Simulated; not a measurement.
# States across TaN/ZnO/TiN

The density of states of TaN/ZnO/TiN, layer by layer along the current (PBE). Dotted lines bound the barrier, the dashed one is the Fermi level; the scale's end colour stands for higher values too. The parts are TaN rock salt (001), ZnO rock salt (001) and TiN rock salt (001). To fit on one net, parts of the stack are strained in the plane by up to 2.9 %. Spin–orbit coupling is left out. The stack stands between vacuum, so its outermost layers are free surfaces.

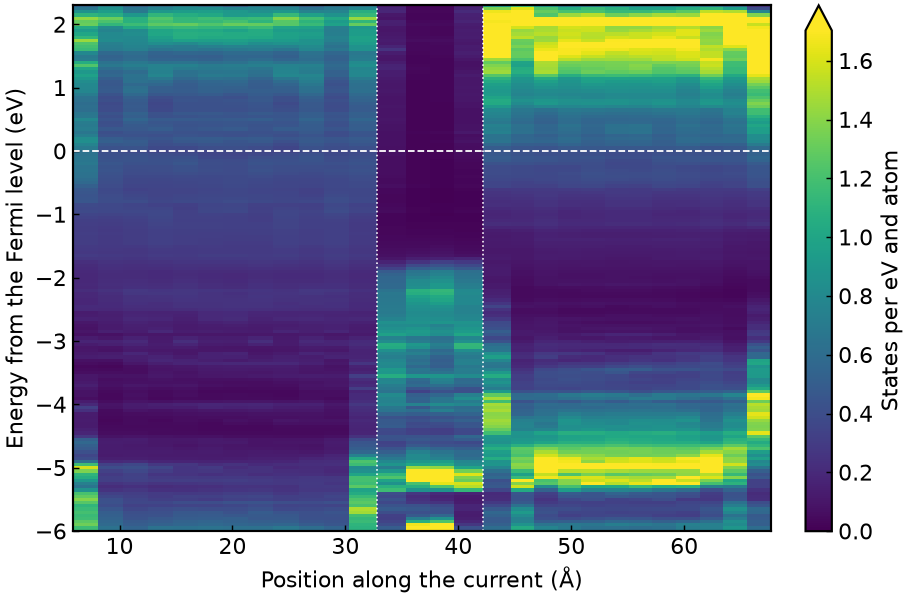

Within 0.15 eV of the Fermi level the layers inside the left electrode have about 0.39 states per eV and atom and those inside the right one about 0.45; the barrier's first layer has 0.070 (O/Zn), its last one 0.054 (O/Zn), and those between them about 0.017. Only some of the empty bands were computed, so the map stops below the last of them and may lack states near its top.

The run (SCF, transmission and DOS, PBE, Ta3Ti3ZnN6O, 56 atoms, k-mesh 10×10×1, cutoff 420 eV) took 13 min on 4 threads of Arm Neoverse V2, shared host.
